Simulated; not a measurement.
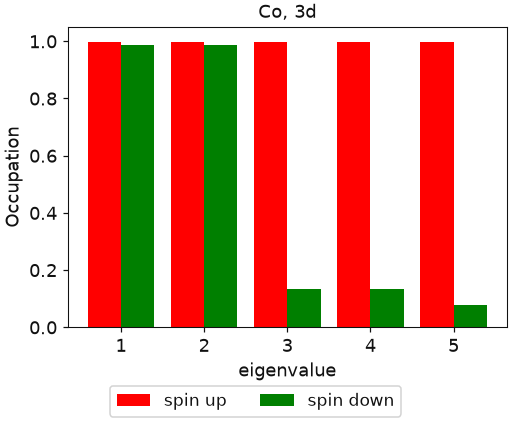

Eigenvalues of the local occupation matrix of the d shell (Löwdin-orthogonalised atomic projectors).

Calculation on CoO, space group P6_3/mmc (No. 194), 4 atoms in the cell, NiAs type.

Computed with an electronic-structure code: DFT PBE+U, scalar-relativistic, plane waves, PAW, Ueff = 3.3 eV on Co d, spin-polarised, 5×5×3 k mesh.

> What configuration do these occupations show?

Counting eigenvalues over 0.6 as filled, Co has 7 filled d states (d⁷), 5 up and 2 down, high spin; the eigenvalues sum to 7.3. The small eigenvalues come from mixing with neighbours' orbitals.

The run may have settled in a state above the lowest, so this need not be the ground state. The structure was built from a prototype or by substitution, so it need not be a known phase. The k mesh is coarse for this system.

The PBE+U single point behind this (4 atoms in its input) took 13 s of wall time on 2 threads of Arm Neoverse V1, with a peak memory of 0.45 GiB. The host was shared, so the time is rough. The program was a development build.
